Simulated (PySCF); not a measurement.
## CaH₄S₂ (charge +2): geometry relaxation

System: CaH₄S₂, charge +2.
Method: PBE0-D3(BJ)/def2-SVPD geometry optimisation, gas phase (PySCF 2.14.0).

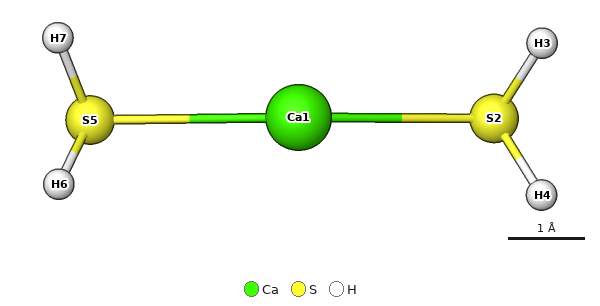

**Figure 1.** The input geometry (ball-and-stick view, seen on its broad side; atoms are numbered from 1 in the order of the input). Sticks mark near contacts. Bond lengths as drawn: Ca–S 2.77 to 2.78 Å and H–S 1.35 to 1.39 Å.

## Summary

```csv
quantity,value
outcome,converged
total energy,−1475.037186 hartree
point group,C1
hardware,"1 CPU thread, shared host"
wall time,47 s
peak memory,0.49 GiB
```

## Input
```
{"job": {"xc": "PBE0", "basis": "def2-SVPD", "d3": "d3bj", "grid": 2, "kind": "geom", "shake": 0.01}, "charge": 2, "multiplicity": 1, "parts": [{"atoms": "0-0", "charge": 2, "multiplicity": 1}, {"atoms": "1-3", "charge": 0, "multiplicity": 1}, {"atoms": "4-6", "charge": 0, "multiplicity": 1}]}
Ca     0.617360    -1.345892    -0.125223
S      1.762378    -0.114035    -2.339570
H      1.544640     1.207455    -2.128676
H      3.107101    -0.036998    -1.993373
S     -0.997231    -3.309589     0.976030
H     -0.287657    -3.702066     2.060906
H     -1.874353    -2.613755     1.736528
```

The first line tells a small driver script what to run in PySCF; the rest is the geometry in Å.

Launched with:
```bash
OMP_NUM_THREADS=1 python <driver script> task.json out
```

## The program's output
```
step   0  E = -1475.03454134  max force = 0.016869
step   1  E = -1475.03546048  max force = 0.011988
step   2  E = -1475.03601796  max force = 0.001913
step   3  E = -1475.03610394  max force = 0.000755
step   4  E = -1475.03612917  max force = 0.000609
step   5  E = -1475.03620518  max force = 0.001656
step   6  E = -1475.03634537  max force = 0.003835
step   7  E = -1475.03653873  max force = 0.005070
step   8  E = -1475.03686780  max force = 0.004327
step   9  E = -1475.03705726  max force = 0.001455
step  10  E = -1475.03711268  max force = 0.002665
step  11  E = -1475.03717699  max force = 0.000763
step  12  E = -1475.03718566  max force = 0.000231
optimisation converged
```

## Trajectory as extended XYZ (Å, eV, eV/Å), 13 frames, from step=0 to step=12
```
7
Properties=species:S:1:pos:R:3:forces:R:3 step=0 energy=-40137.73430
Ca    0.6174   -1.3459   -0.1252    0.0959   0.1586   0.1345
S     1.7624   -0.1140   -2.3396    0.8675   0.0722  -0.1016
H     1.5446    1.2075   -2.1287   -0.0585   0.1040   0.0297
H     3.1071   -0.0370   -1.9934   -0.6911  -0.0717  -0.1803
S    -0.9972   -3.3096    0.9760   -0.1984  -0.2942   0.0579
H    -0.2877   -3.7021    2.0609    0.1589  -0.1109   0.0598
H    -1.8743   -2.6138    1.7365   -0.1742   0.1421  -0.0001
7
Properties=species:S:1:pos:R:3:forces:R:3 step=1 energy=-40137.75931
Ca    0.6510   -1.3124   -0.0793   -0.0326  -0.0587  -0.0332
S     1.8527   -0.0669   -2.4097   -0.6164  -0.0627  -0.0219
H     1.5954    1.2511   -2.1827    0.0330  -0.0608  -0.0106
H     3.1462    0.0212   -2.0718    0.5005   0.0419   0.1555
S    -1.0727   -3.3806    1.0385    0.1041   0.1576  -0.0354
H    -0.3468   -3.7820    2.1187   -0.0524   0.0279  -0.0334
H    -1.9536   -2.6453    1.7730    0.0639  -0.0453  -0.0209
7
Properties=species:S:1:pos:R:3:forces:R:3 step=2 energy=-40137.77448
Ca    0.6466   -1.3144   -0.0807   -0.0052  -0.0161   0.0020
S     1.8274   -0.0878   -2.3917    0.0557  -0.0448   0.0550
H     1.5772    1.2290   -2.1665    0.0052   0.0139  -0.0009
H     3.1425    0.0018   -2.0426   -0.0984  -0.0083  -0.0135
S    -1.0568   -3.3570    1.0161    0.0512   0.0596  -0.0544
H    -0.3351   -3.7618    2.0947    0.0014  -0.0099   0.0070
H    -1.9296   -2.6246    1.7573   -0.0100   0.0055   0.0047
7
Properties=species:S:1:pos:R:3:forces:R:3 step=3 energy=-40137.77682
Ca    0.6489   -1.3114   -0.0753    0.0103   0.0102   0.0265
S     1.8177   -0.1026   -2.3793    0.0336  -0.0129  -0.0007
H     1.5705    1.2163   -2.1609   -0.0026   0.0096  -0.0035
H     3.1296   -0.0123   -2.0264   -0.0388  -0.0094  -0.0076
S    -1.0461   -3.3403    1.0024    0.0077   0.0080  -0.0242
H    -0.3286   -3.7539    2.0806    0.0021  -0.0103   0.0052
H    -1.9198   -2.6107    1.7455   -0.0122   0.0047   0.0044
7
Properties=species:S:1:pos:R:3:forces:R:3 step=4 energy=-40137.77750
Ca    0.6541   -1.3042   -0.0644    0.0153   0.0197   0.0313
S     1.8160   -0.1097   -2.3749   -0.0043  -0.0051  -0.0198
H     1.5696    1.2113   -2.1660    0.0008  -0.0011  -0.0029
H     3.1264   -0.0191   -2.0227    0.0018  -0.0026   0.0002
S    -1.0433   -3.3313    0.9974   -0.0078  -0.0061  -0.0098
H    -0.3307   -3.7560    2.0751   -0.0036  -0.0033  -0.0005
H    -1.9199   -2.6059    1.7421   -0.0022  -0.0014   0.0013
7
Properties=species:S:1:pos:R:3:forces:R:3 step=5 energy=-40137.77957
Ca    0.6771   -1.2721   -0.0165    0.0269   0.0436   0.0409
S     1.8117   -0.1354   -2.3620   -0.0849   0.0005  -0.0537
H     1.5689    1.1925   -2.1910    0.0064  -0.0206   0.0021
H     3.1205   -0.0406   -2.0175    0.0851   0.0131   0.0132
S    -1.0372   -3.3000    0.9827   -0.0420  -0.0414   0.0146
H    -0.3450   -3.7670    2.0571   -0.0113   0.0147  -0.0120
H    -1.9238   -2.5923    1.7339    0.0198  -0.0099  -0.0051
7
Properties=species:S:1:pos:R:3:forces:R:3 step=6 energy=-40137.78339
Ca    0.7415   -1.1863    0.1119    0.0457   0.0842   0.0594
S     1.7964   -0.2038   -2.3269   -0.1887   0.0074  -0.0849
H     1.5609    1.1352   -2.2508    0.0105  -0.0455   0.0143
H     3.1074   -0.0935   -2.0134    0.1972   0.0366   0.0175
S    -1.0204   -3.2208    0.9472   -0.1018  -0.1111   0.0296
H    -0.3820   -3.7881    2.0074   -0.0130   0.0441  -0.0225
H    -1.9315   -2.5575    1.7112    0.0500  -0.0156  -0.0134
7
Properties=species:S:1:pos:R:3:forces:R:3 step=7 energy=-40137.78865
Ca    0.8376   -1.0667    0.2948    0.0521   0.1031   0.0809
S     1.7650   -0.2999   -2.2622   -0.2402  -0.0037  -0.1038
H     1.5323    1.0414   -2.3097    0.0152  -0.0565   0.0369
H     3.0852   -0.1679   -2.0125    0.2607   0.0542   0.0061
S    -0.9878   -3.1122    0.8919   -0.1546  -0.1437   0.0076
H    -0.4251   -3.8017    1.9224   -0.0053   0.0650  -0.0161
H    -1.9350   -2.5079    1.6621    0.0721  -0.0183  -0.0116
7
Properties=species:S:1:pos:R:3:forces:R:3 step=8 energy=-40137.79760
Ca    0.9664   -0.9174    0.5305    0.0291   0.0753   0.0593
S     1.7154   -0.4348   -2.1527   -0.2082  -0.0258  -0.0486
H     1.4679    0.8907   -2.3424    0.0150  -0.0420   0.0440
H     3.0492   -0.2722   -2.0069    0.2225   0.0512  -0.0302
S    -0.9355   -2.9640    0.8042   -0.1370  -0.1226  -0.0011
H    -0.4654   -3.7865    1.7821    0.0091   0.0702  -0.0140
H    -1.9258   -2.4307    1.5719    0.0695  -0.0064  -0.0093
7
Properties=species:S:1:pos:R:3:forces:R:3 step=9 energy=-40137.80276
Ca    1.0183   -0.8521    0.6322    0.0002   0.0274   0.0213
S     1.6905   -0.4993   -2.0975   -0.0429  -0.0210  -0.0028
H     1.4278    0.8147   -2.3321    0.0020  -0.0051   0.0267
H     3.0341   -0.3194   -2.0215    0.0612   0.0194  -0.0290
S    -0.9133   -2.9057    0.7597   -0.0719  -0.0748  -0.0355
H    -0.4698   -3.7587    1.7218    0.0200   0.0396   0.0087
H    -1.9154   -2.3944    1.5241    0.0314   0.0144   0.0106
7
Properties=species:S:1:pos:R:3:forces:R:3 step=10 energy=-40137.80427
Ca    0.9508   -0.9161    0.5321   -0.0227  -0.0388  -0.0253
S     1.7307   -0.4308   -2.1639    0.1275  -0.0041   0.0386
H     1.4674    0.8944   -2.3078   -0.0163   0.0269  -0.0084
H     3.0804   -0.2455   -2.0709   -0.1370  -0.0343   0.0064
S    -0.9693   -3.0111    0.8024    0.0487   0.0447  -0.0510
H    -0.4583   -3.7590    1.8147    0.0258  -0.0223   0.0227
H    -1.9294   -2.4469    1.5800   -0.0259   0.0279   0.0170
7
Properties=species:S:1:pos:R:3:forces:R:3 step=11 energy=-40137.80602
Ca    0.9759   -0.8906    0.5730   -0.0076  -0.0079  -0.0025
S     1.7125   -0.4629   -2.1350    0.0390  -0.0030   0.0100
H     1.4473    0.8588   -2.3126   -0.0056   0.0078   0.0008
H     3.0590   -0.2787   -2.0522   -0.0393  -0.0088  -0.0032
S    -0.9467   -2.9688    0.7800    0.0009  -0.0038  -0.0209
H    -0.4567   -3.7518    1.7775    0.0142   0.0012   0.0078
H    -1.9191   -2.4208    1.5558   -0.0017   0.0145   0.0079
7
Properties=species:S:1:pos:R:3:forces:R:3 step=12 energy=-40137.80625
Ca    0.9754   -0.8910    0.5736   -0.0016  -0.0013   0.0016
S     1.7094   -0.4662   -2.1332    0.0103  -0.0011   0.0018
H     1.4432    0.8555   -2.3106   -0.0018   0.0023   0.0000
H     3.0550   -0.2823   -2.0516   -0.0119  -0.0028  -0.0024
S    -0.9448   -2.9676    0.7774   -0.0040  -0.0066  -0.0082
H    -0.4513   -3.7470    1.7764    0.0072   0.0024   0.0031
H    -1.9147   -2.4162    1.5546    0.0018   0.0072   0.0040
```

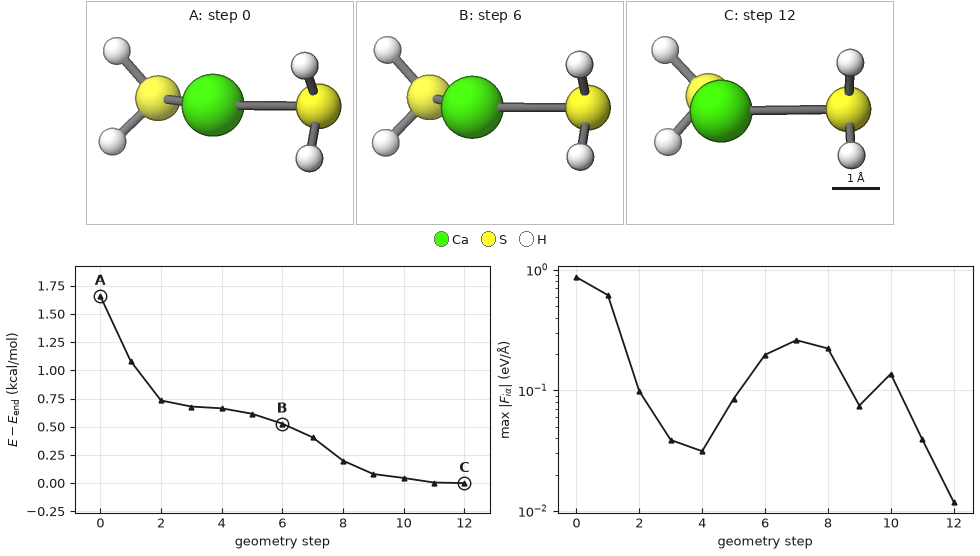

**Figure 2.** Frames of the relaxation (ball-and-stick view, seen at a tilt) above the curves, on which the letters mark them (steps are counted from 0).

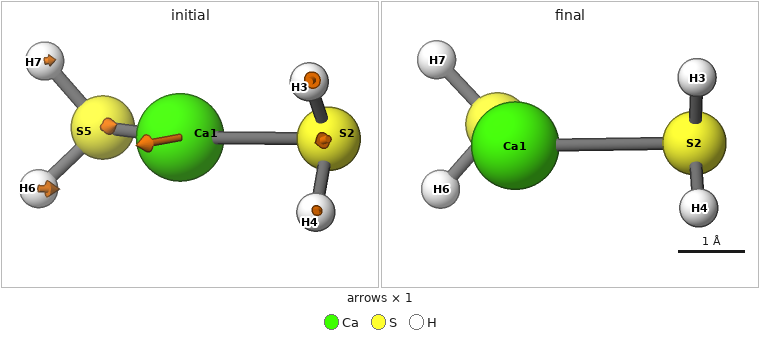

**Figure 3.** Before (left) and after (right) the relaxation, at one scale (ball-and-stick view, seen at a tilt). The orange arrows give the displacements, at true length. Over 12 geometry steps the energy falls by 1.66 kcal/mol. The largest force component goes from 0.87 to 0.012 eV/Å. Ca1 moves most after the best rigid fit: 0.91 Å. By element the largest moves are Ca 0.91 Å, H 0.38 Å, S 0.36 Å. Among the contacts that change: Ca1–S5 2.771 → 2.836 Å, Ca1–S2 2.781 → 2.837 Å, S2–H4 1.391 → 1.361 Å, S5–H6 1.354 → 1.360 Å. Among the angles that change: S2–Ca1–S5 150.5° → 110.7°. (Atoms are counted from 1 in the order of the input.)

Hardware used: one thread of Arm Neoverse V2. The machine was shared with other jobs.
